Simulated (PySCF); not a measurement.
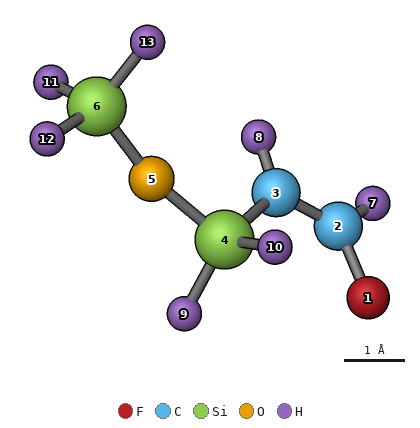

The input geometry (ball-and-stick view, seen at a tilt; atoms are numbered from 1 in the order of the input). Bond lengths as drawn: C–C 1.33 Å, C–F 1.37 Å, C–H 1.07 to 1.09 Å, C–Si 1.86 Å, H–Si 1.46 to 1.47 Å and O–Si 1.62 to 1.65 Å.

# C2H7FOSi2: geometry relaxation

The run: geometry relaxation of C2H7FOSi2. Method and program: PBE0-D3(BJ)/def2-SVP geometry optimisation, gas phase (PySCF 2.14.0).

It belongs to a series of runs on one base structure; here: constitutional isomer.

**What the program printed**
```
step   0  E = -833.62417079  max force = 0.025007
step   1  E = -833.63076739  max force = 0.005291
step   2  E = -833.62972073  max force = 0.014266
step   3  E = -833.63088410  max force = 0.006582
step   4  E = -833.63117881  max force = 0.003390
step   5  E = -833.63123870  max force = 0.001006
step   6  E = -833.63126889  max force = 0.001072
step   7  E = -833.63131663  max force = 0.001123
step   8  E = -833.63135872  max force = 0.000988
step   9  E = -833.63142103  max force = 0.000828
step  10  E = -833.63149057  max force = 0.000532
step  11  E = -833.63162617  max force = 0.002249
step  12  E = -833.63164499  max force = 0.000690
step  13  E = -833.63170292  max force = 0.000709
step  14  E = -833.63171253  max force = 0.000341
optimisation converged
```

**Trajectory as extended XYZ (Å, eV, eV/Å), 8 of the 15 frames kept, from step=0 to step=14**
```
13
Properties=species:S:1:pos:R:3:forces:R:3 step=0 energy=-22684.06911
F     3.3332   -0.2109    0.7262   -0.7618   0.1397  -0.9176
C     2.7521   -0.0692   -0.5017    0.3733  -0.1580   0.8321
C     1.4301   -0.0599   -0.6804    1.2859  -0.0977   1.2436
Si    0.2402   -0.2099    0.7365   -0.9521  -0.0656  -0.6925
O    -1.2716   -0.1634    0.0664    1.0061  -0.1568   0.4818
Si   -2.6599    0.2364   -0.6613    0.1873  -0.0122   0.1612
H     3.5320    0.0181   -1.2613   -0.0184   0.0225  -0.1586
H     1.1115    0.0468   -1.6921   -0.4632   0.1106  -0.9754
H     0.2925   -1.5120    1.4098    0.3619  -0.3291   0.3314
H     0.3246    0.9141    1.6722    0.3019   0.3222   0.4079
H    -2.7813   -0.6742   -1.7938   -0.3903  -0.2718  -0.6560
H    -3.7039    0.0282    0.3382   -0.7378   0.0132   0.1959
H    -2.5936    1.6389   -1.0916   -0.1929   0.4829  -0.2537
13
Properties=species:S:1:pos:R:3:forces:R:3 step=2 energy=-22684.22013
F     3.4297   -0.1481    0.7586   -0.7336  -0.0234   0.0030
C     2.8062   -0.0648   -0.4223    0.6982   0.0501  -0.4453
C     1.4935   -0.0802   -0.6370    0.0449  -0.0296   0.5919
Si    0.2182   -0.2259    0.7219   -0.0698   0.0161  -0.0717
O    -1.2877   -0.1865    0.0435    0.0499  -0.0360  -0.0015
Si   -2.7039    0.2280   -0.6869   -0.0010   0.0048   0.0077
H     3.5628    0.0185   -1.2092   -0.0445   0.0185  -0.1569
H     1.1829    0.0029   -1.6829    0.0340  -0.0133   0.0029
H     0.3765   -1.5226    1.4406   -0.0001   0.0219   0.0406
H     0.3566    0.9073    1.6834    0.0117  -0.0202   0.0358
H    -2.9257   -0.6467   -1.8765    0.0046   0.0099  -0.0023
H    -3.8374    0.0475    0.2673    0.0033   0.0036  -0.0034
H    -2.6660    1.6540   -1.1335    0.0024  -0.0023  -0.0007
13
Properties=species:S:1:pos:R:3:forces:R:3 step=4 energy=-22684.25981
F     3.3279   -0.1526    0.7833   -0.0166   0.0075  -0.0533
C     2.8096   -0.0631   -0.4447    0.0105  -0.0078   0.1743
C     1.4958   -0.0801   -0.6458    0.0035   0.0267  -0.0749
Si    0.2274   -0.2258    0.7200    0.0187   0.0115  -0.0423
O    -1.2793   -0.1889    0.0443    0.0404  -0.0381  -0.0029
Si   -2.6959    0.2272   -0.6838   -0.0158   0.0057  -0.0006
H     3.5921    0.0218   -1.2066   -0.0207   0.0000  -0.0114
H     1.1778    0.0041   -1.6890   -0.0499  -0.0153  -0.0315
H     0.3900   -1.5216    1.4405   -0.0041   0.0292   0.0265
H     0.3681    0.9083    1.6813    0.0065  -0.0277   0.0169
H    -2.9226   -0.6480   -1.8728    0.0109   0.0137   0.0045
H    -3.8289    0.0487    0.2722    0.0135   0.0055  -0.0075
H    -2.6565    1.6533   -1.1317    0.0030  -0.0106   0.0023
13
Properties=species:S:1:pos:R:3:forces:R:3 step=6 energy=-22684.26226
F     3.2946   -0.1147    0.8011    0.0059  -0.0002   0.0027
C     2.7977   -0.0490   -0.4351   -0.0060   0.0138  -0.0162
C     1.4881   -0.0849   -0.6590   -0.0006   0.0031   0.0063
Si    0.2307   -0.2337    0.7147    0.0146   0.0326  -0.0118
O    -1.2756   -0.2063    0.0413   -0.0158  -0.0551   0.0068
Si   -2.6880    0.2226   -0.6870   -0.0036   0.0251  -0.0031
H     3.5897    0.0351   -1.1872    0.0050   0.0016   0.0049
H     1.1691   -0.0212   -1.7042    0.0038  -0.0165   0.0058
H     0.4043   -1.5197    1.4490   -0.0093  -0.0009   0.0028
H     0.3714    0.8990    1.6771    0.0019  -0.0016   0.0044
H    -2.9173   -0.6438   -1.8809    0.0047  -0.0001  -0.0022
H    -3.8236    0.0502    0.2659    0.0015  -0.0015  -0.0002
H    -2.6354    1.6498   -1.1286   -0.0021  -0.0003  -0.0002
13
Properties=species:S:1:pos:R:3:forces:R:3 step=8 energy=-22684.26470
F     3.2976    0.0394    0.7965   -0.0149  -0.0115   0.0393
C     2.7851    0.0095   -0.4332   -0.0148   0.0166  -0.0428
C     1.4781   -0.1143   -0.6437    0.0129  -0.0140   0.0361
Si    0.2194   -0.2635    0.7286    0.0322   0.0320   0.0494
O    -1.2826   -0.2780    0.0440   -0.0243  -0.0508   0.0122
Si   -2.6669    0.2088   -0.7039    0.0163   0.0295  -0.0122
H     3.5650    0.0994   -1.1972   -0.0050  -0.0023  -0.0085
H     1.1531   -0.1333   -1.6884    0.0090  -0.0022  -0.0154
H     0.4043   -1.5289    1.4949    0.0017  -0.0232  -0.0296
H     0.3327    0.8791    1.6832    0.0094   0.0271  -0.0250
H    -2.8901   -0.6268   -1.9198   -0.0076  -0.0047  -0.0094
H    -3.8254    0.0496    0.2217   -0.0113  -0.0042   0.0051
H    -2.5646    1.6422   -1.1155   -0.0035   0.0077   0.0009
13
Properties=species:S:1:pos:R:3:forces:R:3 step=10 energy=-22684.26829
F     3.2429    0.2311    0.8134    0.0051  -0.0091  -0.0050
C     2.7591    0.0721   -0.4198    0.0062   0.0274   0.0195
C     1.4695   -0.1663   -0.6364   -0.0055  -0.0136  -0.0067
Si    0.2065   -0.3037    0.7324   -0.0102  -0.0005   0.0063
O    -1.2972   -0.3828    0.0465   -0.0041  -0.0102   0.0108
Si   -2.6375    0.2031   -0.7168   -0.0059  -0.0042  -0.0065
H     3.5442    0.1674   -1.1779   -0.0004  -0.0109   0.0000
H     1.1668   -0.2922   -1.6808    0.0056   0.0021  -0.0031
H     0.4132   -1.5493    1.5249    0.0035   0.0032  -0.0020
H     0.2951    0.8747    1.6453   -0.0024   0.0029  -0.0101
H    -2.8726   -0.5806   -1.9654    0.0018   0.0094  -0.0027
H    -3.8251    0.0657    0.1759    0.0012   0.0031  -0.0035
H    -2.4591    1.6441   -1.0742    0.0052   0.0005   0.0030
13
Properties=species:S:1:pos:R:3:forces:R:3 step=12 energy=-22684.27249
F     3.1674    0.4325    0.8136    0.0100   0.0076  -0.0223
C     2.7199    0.1351   -0.4074    0.0093   0.0177   0.0276
C     1.4577   -0.2241   -0.6189   -0.0136  -0.0151  -0.0174
Si    0.1846   -0.3501    0.7420   -0.0041  -0.0107  -0.0355
O    -1.3148   -0.4940    0.0488   -0.0044   0.0098   0.0030
Si   -2.5937    0.2004   -0.7359   -0.0159  -0.0171  -0.0002
H     3.5087    0.2283   -1.1619    0.0044  -0.0026   0.0045
H     1.1885   -0.4599   -1.6537    0.0012  -0.0034   0.0094
H     0.4147   -1.5683    1.5690   -0.0021   0.0147   0.0176
H     0.2390    0.8648    1.6083   -0.0065  -0.0125   0.0138
H    -2.8277   -0.5178   -2.0234    0.0084   0.0109   0.0007
H    -3.8186    0.0940    0.1097    0.0086   0.0026  -0.0034
H    -2.3201    1.6425   -1.0231    0.0047  -0.0019   0.0022
13
Properties=species:S:1:pos:R:3:forces:R:3 step=14 energy=-22684.27433
F     3.1147    0.5734    0.7855    0.0065  -0.0001   0.0063
C     2.6855    0.1778   -0.4123   -0.0047   0.0053  -0.0027
C     1.4462   -0.2658   -0.6010    0.0019  -0.0074  -0.0015
Si    0.1687   -0.3830    0.7561    0.0035  -0.0059  -0.0176
O    -1.3250   -0.5622    0.0545   -0.0044   0.0150   0.0087
Si   -2.5561    0.2001   -0.7482    0.0028  -0.0061  -0.0009
H     3.4688    0.2690   -1.1729   -0.0004  -0.0016   0.0010
H     1.1967   -0.5797   -1.6197   -0.0014  -0.0040   0.0018
H     0.4089   -1.5785    1.6123   -0.0050   0.0027   0.0053
H     0.1976    0.8482    1.6008    0.0014  -0.0040   0.0029
H    -2.7731   -0.4700   -2.0637    0.0013   0.0057  -0.0027
H    -3.8084    0.1155    0.0575    0.0008  -0.0018  -0.0015
H    -2.2188    1.6386   -0.9820   -0.0022   0.0020   0.0008
```

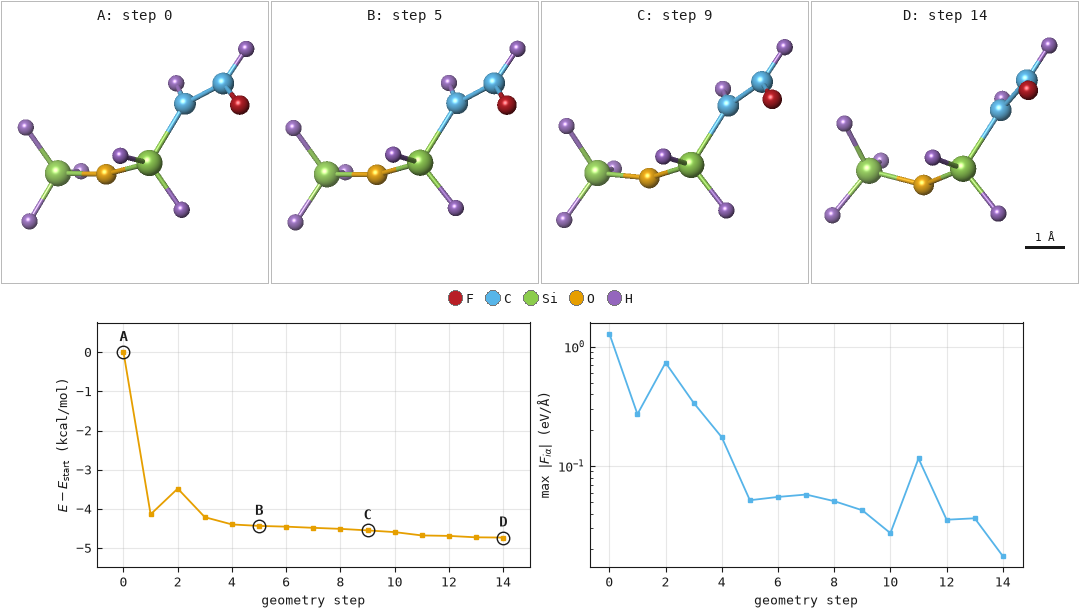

Frames of the relaxation (ball-and-stick view, seen at a tilt) above the curves, on which the letters mark them (steps are counted from 0).

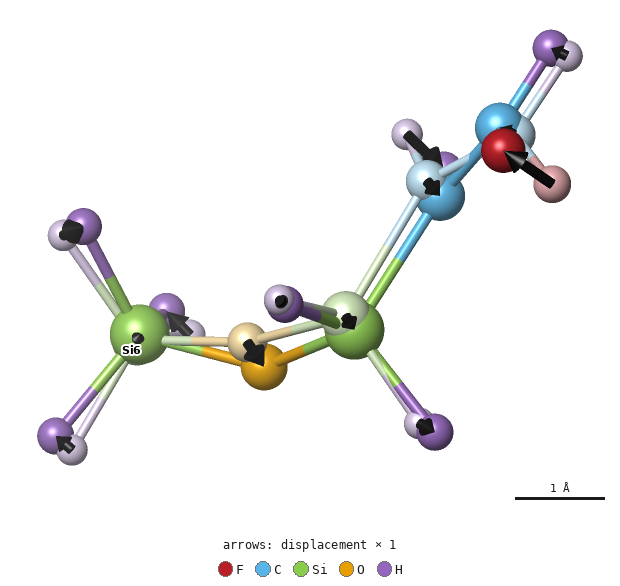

Start (faint) and end (solid) with the displacements as black arrows, at true length (ball-and-stick view, seen at a tilt). The two geometries are laid on each other by the best rigid fit. The largest move after the best rigid fit is that of F1, 0.69 Å. By element the largest moves are F 0.69 Å, H 0.63 Å, O 0.37 Å, C 0.24 Å, Si 0.21 Å. Among the contacts that change: O5–Si6 1.618 → 1.656 Å, Si6–H11 1.458 → 1.492 Å, F1–C2 1.366 → 1.332 Å, C3–H8 1.066 → 1.095 Å. Among the angles that change: Si4–O5–Si6 166.8° → 145.5°, O5–Si6–H12 105.7° → 109.7°, O5–Si6–H11 105.5° → 109.2°. The energy falls by 4.73 kcal/mol in 14 geometry steps. Largest force component: 1.3 eV/Å at the start, 0.018 eV/Å at the end. (Atoms are counted from 1 in the order of the input.)

The run was set up as follows.

**Input**
```
{"job": {"xc": "PBE0", "basis": "def2-SVP", "d3": "d3bj", "grid": 1, "shake": 0.01, "kind": "geom"}, "charge": 0, "multiplicity": 1}
F      3.333220    -0.210850     0.726220
C      2.752060    -0.069180    -0.501720
C      1.430090    -0.059870    -0.680450
Si     0.240240    -0.209930     0.736500
O     -1.271570    -0.163400     0.066430
Si    -2.659930     0.236420    -0.661320
H      3.531970     0.018150    -1.261290
H      1.111490     0.046840    -1.692050
H      0.292460    -1.512050     1.409810
H      0.324550     0.914130     1.672240
H     -2.781300    -0.674210    -1.793850
H     -3.703890     0.028180     0.338240
H     -2.593580     1.638890    -1.091600
```

The first line tells a small driver script what to run in PySCF; the rest is the geometry in Å.

Command:
```bash
OMP_NUM_THREADS=1 python <driver script> task.json out
```

**Summary**

```tsv
quantity	value
outcome	converged
total energy	−833.631713 hartree
dipole moment	1.55 D
point group	C1
hardware	1 CPU thread, shared host
wall time	89 s
peak memory	0.51 GiB
```

Hardware: one thread of Arm Neoverse V1. The machine was shared with other jobs.
